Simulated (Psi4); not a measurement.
# HF/def2-SV(P) (core potential, sweep point 1) run of CdClF (SMILES [F][Cd][Cl])

Aim: the vertical singlet–triplet gap of CdClF at HF/def2-SV(P) (core potential, sweep point 1), from 2 runs. 

The calculation is run with Psi4 1.11.

## 1. Starting point

CdClF has 3 atoms, charge 0, and is taken as a singlet. As SMILES, `[F][Cd][Cl]`. The coordinates come from a PBE0-D4/def2-TZVP relaxation.

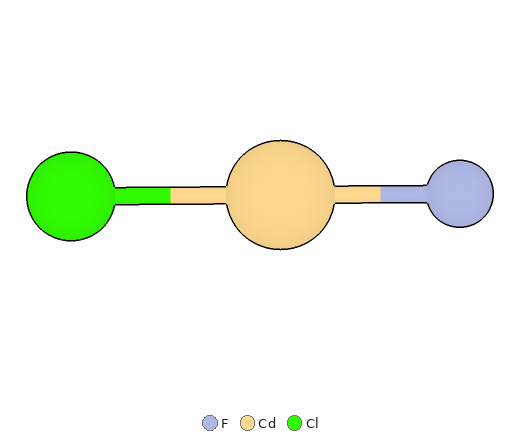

Viewed from a chosen angle; fluorine light blue, cadmium orange, chlorine green.

## 2. The energy at HF/def2-SV(P) (core potential, sweep point 1)

job.dat reads:

```
memory 1600 mb

molecule {
  F     -0.475000     1.959600    -0.054300
  Cd    -0.028500     0.083200    -0.007000
  Cl     0.492600    -2.107400     0.048100
  symmetry c1
}

set globals {
  basis    def2-SV(P)
  puream   true
  scf_type pk
}

result = energy('scf')
print_variables()
```

The run is started by

```console
$ psi4 -i job.dat -o job.out -n 1
```

job.out:

```text
[...]
    !!!  WARNING: ECP capability is in beta. Please check occupations closely.  !!!
[...]
  Running in c1 symmetry.
[...]
  Nuclear repulsion =  148.609892835739231
[...]
  Multiplicity = 1
[...]
  Nalpha       = 23
  Nbeta        = 23
[...]
    Number of basis functions: 56
[...]
   @RHF iter   1:  -725.47532626128896   -1.36357e+00   9.03710e-03 DIIS/ADIIS
[...]
   @RHF iter   9:  -725.60242457322488   -7.87418e-09   2.46749e-07 DIIS
[...]
    Orbital Energies [Eh]
    ---------------------
    Doubly Occupied:
       1A   -104.768647     2A    -26.187595     3A    -10.530775
       4A     -8.005251     5A     -8.002974     6A     -8.002974
       7A     -4.887739     8A     -3.253588     9A     -3.253588
      10A     -3.249091    11A     -1.432417    12A     -1.057192
      13A     -0.813759    14A     -0.813759    15A     -0.811632
      16A     -0.811632    17A     -0.808488    18A     -0.549474
      19A     -0.549474    20A     -0.545460    21A     -0.483682
      22A     -0.446402    23A     -0.446402
[...]
  @RHF Final Energy:  -725.60242457322488
   => Energetics <=
    Nuclear Repulsion Energy =            148.6098928357392310
    One-Electron Energy =               -1369.0006069196092540
    Two-Electron Energy =                 494.7882895106451997
    Total Energy =                       -725.6024245732248801
[...]
 Multipole Moments:
 ------------------------------------------------------------------------------------
     Multipole            Electronic (a.u.)      Nuclear  (a.u.)        Total (a.u.)
 ------------------------------------------------------------------------------------
 L = 1.  Multiply by 2.5417464519 to convert [e a0] to [Debye]
 Dipole X            :          0.0024063           -0.0022592            0.0001471
 Dipole Y            :         -0.0017816            0.0016727           -0.0001089
 Dipole Z            :         17.5439563          -17.7403066           -0.1963502
 Magnitude           :                                                    0.1963503
[...]
```

Run time: 1.9 s. Hardware: 1 thread of AMD EPYC 7B13 (Zen 3), shared host; peak memory 0.2 GiB.

## 3. The triplet, same level

cdclf.inp reads:

```
memory 1600 MB

molecule {
  0 3
  F     -0.475000     1.959600    -0.054300
  Cd    -0.028500     0.083200    -0.007000
  Cl     0.492600    -2.107400     0.048100
  symmetry c1
}

set reference uhf
set puream true
set scf_type pk
set maxiter 150

energy('scf/def2-SV(P)')
print_variables()
```

The run is started by

```console
$ psi4 cdclf.inp cdclf.out -n 1
```

cdclf.out:

```text
[...]
    !!!  WARNING: ECP capability is in beta. Please check occupations closely.  !!!
[...]
  Running in c1 symmetry.
[...]
  Nuclear repulsion =  148.609892835739231
[...]
  Multiplicity = 3
[...]
  Nalpha       = 24
  Nbeta        = 22
[...]
    Number of basis functions: 56
[...]
   @UHF iter   1:  -725.28745984148838   -1.17571e+00   8.79772e-03 DIIS/ADIIS
[...]
   @UHF iter  11:  -725.40418398928227   -1.62826e-08   8.69732e-07 DIIS
[...]
   @S^2 Observed:                2.010036149E+00
[...]
    Orbital Energies [Eh]
    ---------------------
    Alpha Occupied:
       1A   -104.933799     2A    -26.124551     3A    -10.699298
       4A     -8.189643     5A     -8.168518     6A     -8.164336
       7A     -4.847130     8A     -3.210919     9A     -3.210003
      10A     -3.208184    11A     -1.382849    12A     -1.247283
      13A     -0.806272    14A     -0.779679    15A     -0.774572
      16A     -0.765432    17A     -0.765432    18A     -0.658021
      19A     -0.615384    20A     -0.587807    21A     -0.518263
      22A     -0.488312    23A     -0.487768    24A     -0.204920
    Alpha Virtual:
      25A      0.045703    26A      0.051675    27A      0.154131
[...]
  @UHF Final Energy:  -725.40418398928227
   => Energetics <=
    Nuclear Repulsion Energy =            148.6098928357392310
    One-Electron Energy =               -1367.6991195047521614
    Two-Electron Energy =                 493.6850426797307136
    Total Energy =                       -725.4041839892822736
  UHF NO Occupations:
  HONO-2 :   22  A 1.9970893
  HONO-1 :   23  A 1.0000000
[...]
 Multipole Moments:
 ------------------------------------------------------------------------------------
     Multipole            Electronic (a.u.)      Nuclear  (a.u.)        Total (a.u.)
 ------------------------------------------------------------------------------------
 L = 1.  Multiply by 2.5417464519 to convert [e a0] to [Debye]
 Dipole X            :          0.0009097           -0.0022592           -0.0013495
 Dipole Y            :         -0.0004876            0.0016727            0.0011851
 Dipole Z            :         15.1583518          -17.7403066           -2.5819548
 Magnitude           :                                                    2.5819554
[...]
```

It took 2 s on 1 thread of AMD EPYC 7B13 (Zen 3), shared host; peak memory 0.2 GiB.

## 4. Results

Level: HF/def2-SV(P) (core potential, sweep point 1).

| quantity | value |
| --- | --- |
| singlet: total energy | -725.60242 Eh |
| singlet: dipole moment | 0.50 D |
| singlet: HOMO energy | -12.15 eV |
| singlet: LUMO energy | 0.94 eV |
| singlet: HOMO–LUMO gap | 13.09 eV |
| triplet: total energy | -725.40418 Eh |
| triplet: dipole moment | 6.56 D |
| triplet: HOMO energy (highest over α and β) | -5.58 eV |
| triplet: LUMO energy (lowest over α and β) | -3.20 eV |
| triplet: ⟨S²⟩ | 2.010 |
| vertical energy of the triplet above the singlet | 5.394 eV |

What this shows: At this shape the triplet lies 5.39 eV (520 kJ/mol) above the singlet.
